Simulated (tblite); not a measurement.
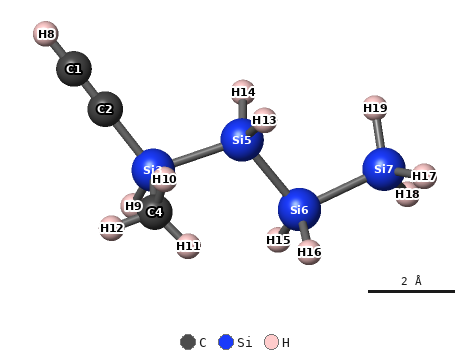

**Figure 1.** The input geometry (ball-and-stick view, seen at a tilt; atoms are numbered from 1 in the order of the input).

# C₃H₁₂Si₄: geometry relaxation (part 1 of 2)

- system: C₃H₁₂Si₄
- method: GFN2-xTB geometry optimisation, gas phase (tblite 0.8.0)

It belongs to a series of runs on one base structure; here: constitutional isomer.

**Log**
```
step      E/eV     max force
  0    -525.55008    1.516
  1    -525.68108    1.596
  2    -525.65894    4.410
  3    -525.77409    0.432
  4    -525.79853    0.511
  5    -525.86689    0.953
  6    -525.88975    0.568
  7    -525.91781    0.364
  8    -525.94057    0.546
  9    -525.96295    0.575
 10    -525.97668    0.276
 11    -525.98588    0.234
 12    -525.99147    0.236
 13    -525.99524    0.207
 14    -525.99840    0.124
 15    -526.00202    0.173
 16    -526.00708    0.261
 17    -526.01356    0.269
 18    -526.02051    0.249
 19    -526.02708    0.253
 20    -526.03289    0.222
 21    -526.03740    0.163
 22    -526.04065    0.137
 23    -526.04332    0.113
 24    -526.04599    0.144
 25    -526.04905    0.180
 26    -526.05261    0.204
 27    -526.05618    0.180
 28    -526.05916    0.116
 29    -526.06165    0.108
 30    -526.06406    0.125
 31    -526.06614    0.128
 32    -526.06762    0.100
 33    -526.06876    0.080
 34    -526.07002    0.112
 35    -526.07157    0.131
 36    -526.07306    0.104
 37    -526.07388    0.067
 38    -526.07417    0.050
 39    -526.07433    0.034
 40    -526.07461    0.054
 41    -526.07509    0.094
 42    -526.07577    0.112
 43    -526.07640    0.077
 44    -526.07674    0.043
 45    -526.07692    0.044
 46    -526.07715    0.057
 47    -526.07754    0.082
 48    -526.07807    0.099
 49    -526.07858    0.081
 50    -526.07893    0.043
 51    -526.07916    0.040
 52    -526.07940    0.051
 53    -526.07967    0.056
 54    -526.07990    0.037
 55    -526.08005    0.027
 56    -526.08018    0.028
 57    -526.08032    0.042
 58    -526.08044    0.039
 59    -526.08052    0.021
 60    -526.08056    0.016
 61    -526.08060    0.016
 62    -526.08065    0.021
 63    -526.08071    0.022
 64    -526.08076    0.017
 65    -526.08079    0.011
 66    -526.08080    0.009
```

**Trajectory as extended XYZ (Å, eV, eV/Å), 25 of the 67 frames kept, from step=0 to step=66**
```
19
Properties=species:S:1:pos:R:3:forces:R:3 step=0 energy=-525.55008
C    -3.5457    2.2955   -1.1632    0.0600  -0.1740  -0.0010
C    -2.8267    1.3424   -0.9680   -0.8230   0.7090  -0.2320
Si   -1.7388   -0.0959   -0.6238   -0.6620  -0.4390  -0.6540
C    -2.2213   -0.8035    1.0444   -0.1850   0.4270   0.7550
Si    0.3682    0.5784   -0.4025    0.1680   1.4890   0.2280
Si    1.7906   -1.1261   -0.3718    0.4190  -1.1740   0.7580
Si    3.8504   -0.2439   -0.3445    1.0230   0.0470   0.2660
H    -4.1921    3.1237   -1.3460    0.3470  -0.3550   0.0950
H    -1.8832   -1.1093   -1.6880   -0.1870   0.0580   0.0100
H    -2.2159    0.0826    1.7429    0.0560  -1.1950  -0.3440
H    -1.4999   -1.5893    1.3846   -0.9600   0.7340  -0.1410
H    -3.2610   -1.1565    0.9856    0.5720  -0.2050   0.3930
H     0.4893    1.2497    0.9260    0.0740   0.0850  -0.3970
H     0.7239    1.5172   -1.4902    0.0360   0.0240   0.2730
H     1.6322   -2.0211   -1.4939   -0.1560  -0.3990  -0.2610
H     1.6430   -1.9389    0.8763   -0.1150   0.0610  -0.4230
H     4.4012   -0.2121    1.0378    0.0080   0.0150  -0.4840
H     4.7182   -1.0178   -1.2460    0.1390   0.2240   0.1800
H     3.7575    1.1341   -0.8216    0.1850   0.0680  -0.0210
19
Properties=species:S:1:pos:R:3:forces:R:3 step=3 energy=-525.77409
C    -3.5533    2.3003   -1.1661   -0.0560  -0.0150  -0.0310
C    -2.8472    1.3471   -0.9741   -0.2400  -0.1140  -0.0840
Si   -1.7633   -0.1056   -0.6449    0.0780   0.1130  -0.0320
C    -2.2312   -0.7902    1.0546   -0.1220   0.1030  -0.4010
Si    0.3742    0.6250   -0.3943   -0.0120  -0.2610  -0.0370
Si    1.8084   -1.1623   -0.3469    0.1250   0.1660  -0.1540
Si    3.8879   -0.2421   -0.3369    0.0280   0.0000  -0.1040
H    -4.1837    3.1184   -1.3437   -0.0610   0.1820  -0.0150
H    -1.8948   -1.1114   -1.6925   -0.2220  -0.1330  -0.1670
H    -2.2134    0.0419    1.7420    0.0000  -0.0280   0.3610
H    -1.5400   -1.5605    1.3815   -0.1630   0.0180   0.0620
H    -3.2403   -1.1692    1.0071   -0.1460  -0.2740   0.2950
H     0.4940    1.2600    0.9132    0.0950   0.3490   0.0600
H     0.7285    1.5248   -1.4813    0.1420   0.2860  -0.0020
H     1.6244   -2.0401   -1.5036   -0.0890  -0.1650   0.0560
H     1.6353   -1.9439    0.8647   -0.1620  -0.3210   0.1390
H     4.4066   -0.2107    1.0208    0.2640   0.0420   0.0500
H     4.7301   -1.0083   -1.2395    0.3570   0.0660  -0.0090
H     3.7679    1.1359   -0.8220    0.1840  -0.0170   0.0130
19
Properties=species:S:1:pos:R:3:forces:R:3 step=6 energy=-525.88975
C    -3.5696    2.3050   -1.1738   -0.3600   0.4180  -0.1200
C    -2.8957    1.3302   -0.9916    0.0600  -0.3180  -0.0490
Si   -1.7709   -0.0979   -0.6704   -0.1100  -0.0490  -0.0230
C    -2.2599   -0.7721    1.0263   -0.1220  -0.1350   0.5380
Si    0.3806    0.6233   -0.3947    0.1050   0.0570  -0.0210
Si    1.8342   -1.1697   -0.3484   -0.1120  -0.1350   0.0890
Si    3.9193   -0.2432   -0.3448    0.0670  -0.1010   0.0280
H    -4.1879    3.1429   -1.3444    0.0730  -0.0490   0.0300
H    -1.9360   -1.1282   -1.7164   -0.1240   0.0980   0.0620
H    -2.2149    0.0102    1.7860   -0.1480   0.0280  -0.1700
H    -1.5851   -1.5414    1.3832    0.2150  -0.1550  -0.1710
H    -3.2493   -1.2130    1.0606   -0.1610   0.0960  -0.0630
H     0.5108    1.3173    0.9071    0.0210   0.0840  -0.2270
H     0.7513    1.5686   -1.4696    0.0230  -0.0150   0.2140
H     1.6068   -2.0743   -1.4970   -0.0010   0.0350   0.1990
H     1.6076   -1.9899    0.8683   -0.0120   0.0360  -0.2620
H     4.4511   -0.2033    1.0153    0.1800   0.0210  -0.0430
H     4.7943   -0.9914   -1.2366    0.2690   0.0670   0.0050
H     3.8036    1.1360   -0.8211    0.1380   0.0170  -0.0170
19
Properties=species:S:1:pos:R:3:forces:R:3 step=8 energy=-525.94057
C    -3.5897    2.3150   -1.1830    0.2600  -0.4780   0.0500
C    -2.9361    1.3148   -1.0109   -0.2620   0.3400  -0.1290
Si   -1.7847   -0.0978   -0.6816   -0.1970  -0.0540   0.3820
C    -2.2862   -0.7740    1.0424    0.0990  -0.2020  -0.0360
Si    0.3909    0.6250   -0.3964   -0.1000   0.0060   0.0020
Si    1.8427   -1.1820   -0.3433    0.0030   0.0740   0.0540
Si    3.9438   -0.2522   -0.3483    0.0550  -0.0830   0.0080
H    -4.1894    3.1607   -1.3437   -0.0740   0.1110  -0.0140
H    -1.9722   -1.1312   -1.7267   -0.0700   0.1330   0.1210
H    -2.2282   -0.0035    1.8034   -0.1590   0.1780  -0.0650
H    -1.5955   -1.5426    1.3709    0.2050  -0.1530  -0.1230
H    -3.2683   -1.2322    1.0892   -0.1300   0.1700  -0.1140
H     0.5231    1.3602    0.8852   -0.0100  -0.0200  -0.2030
H     0.7679    1.5953   -1.4459    0.0100  -0.0710   0.1300
H     1.5956   -2.0934   -1.4774    0.0160   0.0300   0.0930
H     1.5890   -2.0169    0.8513    0.0190   0.0420  -0.1430
H     4.4940   -0.1971    1.0084    0.1100  -0.0070  -0.0780
H     4.8562   -0.9750   -1.2339    0.1330   0.0790   0.0570
H     3.8373    1.1362   -0.8217    0.0910  -0.0960   0.0070
19
Properties=species:S:1:pos:R:3:forces:R:3 step=11 energy=-525.98588
C    -3.6073    2.3119   -1.1928   -0.0660   0.0550  -0.0130
C    -2.9686    1.3054   -1.0311    0.0620  -0.0630   0.0610
Si   -1.8146   -0.0988   -0.6531   -0.0470   0.0760   0.0390
C    -2.2974   -0.7954    1.0607    0.0030   0.0570  -0.1290
Si    0.3831    0.6197   -0.3993   -0.2260  -0.0600  -0.0170
Si    1.8482   -1.1761   -0.3376    0.0930   0.1480  -0.0480
Si    3.9666   -0.2683   -0.3505    0.0800   0.0030  -0.0030
H    -4.1919    3.1761   -1.3434    0.0110  -0.0560  -0.0230
H    -2.0070   -1.1149   -1.7161   -0.0380   0.1000   0.1430
H    -2.2564    0.0017    1.8028   -0.0060  -0.1230  -0.0320
H    -1.5795   -1.5626    1.3486   -0.1310   0.0330   0.0470
H    -3.2959   -1.2259    1.0948    0.1010   0.0120  -0.0350
H     0.5305    1.3898    0.8480   -0.0230  -0.0120   0.0270
H     0.7811    1.6057   -1.4148   -0.0040  -0.0530  -0.0600
H     1.5903   -2.1017   -1.4512    0.0250   0.0170  -0.0510
H     1.5780   -2.0324    0.8247    0.0210  -0.0020   0.0780
H     4.5398   -0.1940    0.9955    0.0600  -0.0410  -0.0320
H     4.9185   -0.9546   -1.2256    0.0460   0.0180   0.0450
H     3.8730    1.1237   -0.8214    0.0390  -0.1070   0.0020
19
Properties=species:S:1:pos:R:3:forces:R:3 step=14 energy=-525.99840
C    -3.6139    2.3099   -1.1951   -0.0560   0.0630  -0.0050
C    -2.9750    1.3047   -1.0299   -0.0200   0.0310   0.0560
Si   -1.8271   -0.0912   -0.6429    0.0370   0.0390  -0.0790
C    -2.2993   -0.7964    1.0540   -0.0430   0.0050   0.0670
Si    0.3602    0.6151   -0.4015    0.0900   0.0330   0.0040
Si    1.8571   -1.1622   -0.3395   -0.0600  -0.0400   0.0120
Si    3.9811   -0.2731   -0.3504    0.0190  -0.0350   0.0160
H    -4.1931    3.1750   -1.3467   -0.0390   0.0020  -0.0410
H    -2.0203   -1.1003   -1.6979   -0.0510  -0.0250   0.0050
H    -2.2638   -0.0083    1.8003    0.0210  -0.0020   0.0650
H    -1.5891   -1.5649    1.3479   -0.0430  -0.0230   0.0270
H    -3.2943   -1.2236    1.0902   -0.0590  -0.0630  -0.0570
H     0.5285    1.3937    0.8407   -0.0500  -0.0350   0.0170
H     0.7822    1.5995   -1.4136   -0.0520  -0.0830  -0.0490
H     1.5931   -2.0994   -1.4498    0.0540   0.0830   0.0000
H     1.5796   -2.0325    0.8239    0.0640   0.1020  -0.0310
H     4.5585   -0.1984    0.9897    0.0740  -0.0390   0.0430
H     4.9399   -0.9487   -1.2192    0.0810  -0.0440  -0.0130
H     3.8862    1.1105   -0.8221    0.0330   0.0300  -0.0360
19
Properties=species:S:1:pos:R:3:forces:R:3 step=16 energy=-526.00708
C    -3.6249    2.3136   -1.1974    0.0980  -0.1570   0.0340
C    -2.9866    1.3079   -1.0238   -0.1360   0.2230   0.0060
Si   -1.8336   -0.0800   -0.6445   -0.0020  -0.0580   0.1390
C    -2.3079   -0.7952    1.0529   -0.0100  -0.0570   0.0080
Si    0.3502    0.6140   -0.4029    0.2100   0.0340   0.0440
Si    1.8605   -1.1543   -0.3404    0.0040   0.0040   0.0280
Si    3.9975   -0.2807   -0.3493    0.0180  -0.0330   0.0040
H    -4.1991    3.1763   -1.3543   -0.1280   0.1210  -0.0580
H    -2.0394   -1.0920   -1.6835   -0.0530  -0.1070  -0.1090
H    -2.2677   -0.0197    1.8082   -0.0320   0.0900   0.0970
H    -1.6057   -1.5676    1.3508    0.0480  -0.0610  -0.0210
H    -3.2986   -1.2313    1.0836   -0.1080  -0.0040  -0.0590
H     0.5223    1.3969    0.8370   -0.0570  -0.0400   0.0060
H     0.7790    1.5883   -1.4182   -0.0470  -0.0410  -0.0800
H     1.6003   -2.0908   -1.4489    0.0460   0.0560  -0.0360
H     1.5862   -2.0247    0.8212    0.0560   0.0840  -0.0040
H     4.5847   -0.2061    0.9890    0.0360  -0.0370   0.0150
H     4.9700   -0.9477   -1.2149    0.0200  -0.0400   0.0090
H     3.9029    1.1022   -0.8265    0.0350   0.0230  -0.0210
19
Properties=species:S:1:pos:R:3:forces:R:3 step=19 energy=-526.02708
C    -3.6546    2.3258   -1.2022   -0.0050   0.0320   0.0010
C    -3.0127    1.3291   -1.0001    0.0280   0.0350   0.0310
Si   -1.8492   -0.0607   -0.6278   -0.0640  -0.1050   0.0990
C    -2.3287   -0.8012    1.0602   -0.0090  -0.0380   0.0210
Si    0.3495    0.6109   -0.4018    0.0070  -0.0370  -0.0080
Si    1.8733   -1.1289   -0.3414    0.2500   0.0300  -0.0200
Si    4.0386   -0.3022   -0.3457    0.0740   0.0560  -0.0220
H    -4.2293    3.1878   -1.3814   -0.0700   0.0150  -0.0270
H    -2.0901   -1.0820   -1.6585   -0.0130  -0.0200  -0.0750
H    -2.2848   -0.0368    1.8325   -0.1360  -0.0450  -0.0030
H    -1.6353   -1.5853    1.3541    0.0350  -0.0140  -0.0650
H    -3.3217   -1.2422    1.0524   -0.0070   0.1130   0.0570
H     0.4969    1.3940    0.8329   -0.0010   0.0540   0.0670
H     0.7616    1.5507   -1.4465   -0.0090   0.0790  -0.1120
H     1.6277   -2.0562   -1.4546    0.0140  -0.0090  -0.0830
H     1.6142   -1.9892    0.8182    0.0050  -0.0400   0.1190
H     4.6493   -0.2324    0.9888   -0.0560  -0.0190  -0.0590
H     5.0387   -0.9537   -1.2018   -0.0980  -0.0390   0.0380
H     3.9469    1.0816   -0.8393    0.0540  -0.0470   0.0410
19
Properties=species:S:1:pos:R:3:forces:R:3 step=22 energy=-526.04065
C    -3.6726    2.3369   -1.2046   -0.0330   0.0570  -0.0070
C    -3.0240    1.3483   -0.9801    0.0900  -0.0570   0.0370
Si   -1.8647   -0.0598   -0.6109    0.0070   0.0620  -0.1220
C    -2.3427   -0.8088    1.0683   -0.0270   0.0160   0.0090
Si    0.3536    0.6075   -0.4023   -0.0630  -0.0220  -0.0480
Si    1.9082   -1.1151   -0.3425    0.0050  -0.0650   0.0090
Si    4.0720   -0.3084   -0.3457    0.0250   0.0250  -0.0100
H    -4.2561    3.1944   -1.4014    0.0320  -0.1120   0.0130
H    -2.1215   -1.0788   -1.6533    0.0080   0.0880   0.0320
H    -2.3112   -0.0524    1.8489   -0.0730  -0.0580   0.0020
H    -1.6496   -1.5979    1.3490   -0.0160  -0.0030  -0.0180
H    -3.3388   -1.2369    1.0412   -0.0450   0.0110   0.0960
H     0.4804    1.3969    0.8381    0.0240   0.0280  -0.0500
H     0.7471    1.5352   -1.4773   -0.0460   0.0140   0.0360
H     1.6479   -2.0337   -1.4680    0.0430   0.0290   0.0220
H     1.6345   -1.9687    0.8288    0.0410   0.0060  -0.0080
H     4.6805   -0.2510    0.9841   -0.0200   0.0090   0.0420
H     5.0671   -0.9657   -1.1914   -0.0190  -0.0930  -0.0510
H     3.9801    1.0673   -0.8429    0.0680   0.0640   0.0140
19
Properties=species:S:1:pos:R:3:forces:R:3 step=25 energy=-526.04905
C    -3.6826    2.3412   -1.2053    0.0950  -0.1480   0.0380
C    -3.0270    1.3597   -0.9654   -0.0370   0.0950  -0.0310
Si   -1.8754   -0.0514   -0.6114    0.0470  -0.0160   0.1420
C    -2.3584   -0.8119    1.0697   -0.0460  -0.0060  -0.0470
Si    0.3475    0.6014   -0.4088    0.0780  -0.0150   0.0270
Si    1.9333   -1.1123   -0.3414   -0.1130   0.0910   0.0220
Si    4.1008   -0.3093   -0.3479   -0.0160  -0.0150  -0.0020
H    -4.2719    3.1867   -1.4129   -0.0480   0.0270  -0.0050
H    -2.1445   -1.0637   -1.6477   -0.0080   0.0170  -0.0530
H    -2.3402   -0.0719    1.8628    0.0400   0.0500   0.0230
H    -1.6647   -1.6050    1.3415   -0.0470   0.0240  -0.0190
H    -3.3574   -1.2338    1.0517   -0.0380  -0.0530  -0.0090
H     0.4748    1.4065    0.8294    0.0130  -0.0350  -0.1310
H     0.7319    1.5304   -1.4896   -0.0510  -0.0150   0.0580
H     1.6670   -2.0184   -1.4733    0.0460  -0.0140   0.0150
H     1.6525   -1.9586    0.8346    0.0510   0.0000  -0.0350
H     4.7011   -0.2610    0.9862   -0.0090   0.0140   0.0330
H     5.0868   -0.9866   -1.1916   -0.0330  -0.0590  -0.0330
H     4.0169    1.0673   -0.8426    0.0760   0.0570   0.0060
19
Properties=species:S:1:pos:R:3:forces:R:3 step=28 energy=-526.05916
C    -3.6921    2.3412   -1.2030   -0.0460   0.0440  -0.0170
C    -3.0201    1.3784   -0.9435    0.0330  -0.0410  -0.0060
Si   -1.8806   -0.0418   -0.5931   -0.0300  -0.0690   0.0620
C    -2.3855   -0.8169    1.0724   -0.0530   0.0120   0.0600
Si    0.3473    0.5881   -0.4156   -0.0140  -0.0090  -0.0010
Si    1.9494   -1.0925   -0.3389    0.0750   0.0660  -0.0320
Si    4.1328   -0.3115   -0.3505   -0.0210   0.0190   0.0080
H    -4.2978    3.1720   -1.4287   -0.0100   0.0050   0.0160
H    -2.1717   -1.0362   -1.6437    0.0100   0.0190  -0.0340
H    -2.3719   -0.0891    1.8792    0.0940   0.0300  -0.0160
H    -1.6897   -1.6136    1.3298   -0.0850   0.0180   0.0260
H    -3.3876   -1.2344    1.0568    0.0130  -0.0630  -0.0810
H     0.4676    1.4089    0.8015    0.0430   0.0440   0.0180
H     0.6994    1.5162   -1.5010   -0.0090   0.0250  -0.0220
H     1.7037   -1.9939   -1.4783    0.0170  -0.0410   0.0190
H     1.6894   -1.9392    0.8379    0.0140  -0.0330  -0.0090
H     4.7223   -0.2740    0.9947   -0.0210   0.0070  -0.0690
H     5.0989   -1.0272   -1.1971   -0.1000   0.0330   0.0490
H     4.0764    1.0746   -0.8409    0.0880  -0.0650   0.0280
19
Properties=species:S:1:pos:R:3:forces:R:3 step=30 energy=-526.06406
C    -3.6964    2.3403   -1.2023   -0.0620   0.0620  -0.0200
C    -3.0154    1.3853   -0.9363    0.0340  -0.0580   0.0070
Si   -1.8843   -0.0436   -0.5793   -0.0520   0.0160  -0.1120
C    -2.4015   -0.8181    1.0771   -0.0070   0.0020   0.0540
Si    0.3476    0.5821   -0.4181   -0.0800   0.0290  -0.0180
Si    1.9597   -1.0792   -0.3395    0.0670  -0.0740  -0.0230
Si    4.1435   -0.3106   -0.3511   -0.0290   0.0180   0.0150
H    -4.3096    3.1662   -1.4334    0.0330  -0.0390   0.0280
H    -2.1814   -1.0229   -1.6464    0.0230   0.0280   0.0140
H    -2.3772   -0.0925    1.8851    0.0300   0.0120  -0.0020
H    -1.7069   -1.6153    1.3266   -0.0310  -0.0510   0.0710
H    -3.4004   -1.2403    1.0540   -0.0210  -0.0170  -0.0440
H     0.4694    1.4134    0.7883    0.0500   0.0640   0.0710
H     0.6844    1.5132   -1.5053   -0.0050   0.0170  -0.0400
H     1.7209   -1.9881   -1.4780    0.0170  -0.0110   0.0440
H     1.7065   -1.9345    0.8372    0.0150   0.0090  -0.0480
H     4.7280   -0.2778    0.9937    0.0050   0.0020  -0.0300
H     5.0939   -1.0430   -1.1968   -0.0630   0.0210   0.0290
H     4.1096    1.0748   -0.8375    0.0770  -0.0290   0.0040
19
Properties=species:S:1:pos:R:3:forces:R:3 step=33 energy=-526.06876
C    -3.7033    2.3392   -1.2022    0.0230  -0.0510   0.0170
C    -3.0139    1.3910   -0.9304   -0.0560   0.0300  -0.0170
Si   -1.8935   -0.0434   -0.5747    0.0130   0.0100   0.0060
C    -2.4182   -0.8199    1.0832    0.0450  -0.0350  -0.0440
Si    0.3410    0.5804   -0.4210    0.0100   0.0470   0.0280
Si    1.9748   -1.0723   -0.3420   -0.0790   0.0130  -0.0060
Si    4.1531   -0.3083   -0.3501   -0.0140   0.0070   0.0150
H    -4.3197    3.1592   -1.4355   -0.0070   0.0270   0.0100
H    -2.1910   -1.0080   -1.6495    0.0080  -0.0300  -0.0210
H    -2.3817   -0.0963    1.8927   -0.0500  -0.0110  -0.0180
H    -1.7294   -1.6224    1.3314    0.0020  -0.0500   0.0570
H    -3.4159   -1.2475    1.0495   -0.0040   0.0720   0.0090
H     0.4771    1.4261    0.7803    0.0280   0.0040   0.0100
H     0.6689    1.5127   -1.5134   -0.0120  -0.0170  -0.0200
H     1.7398   -1.9856   -1.4737    0.0100  -0.0340  -0.0080
H     1.7248   -1.9305    0.8314    0.0090   0.0020  -0.0150
H     4.7373   -0.2814    0.9908    0.0320  -0.0050   0.0390
H     5.0860   -1.0572   -1.1940   -0.0020  -0.0160  -0.0130
H     4.1540    1.0735   -0.8345    0.0450   0.0380  -0.0260
```

The GFN2-xTB geometry optimisation behind this (19 atoms in its input) took 0.73 s on one thread of Arm Neoverse V1, with a peak memory of 0.18 GiB. The host was shared with other jobs.
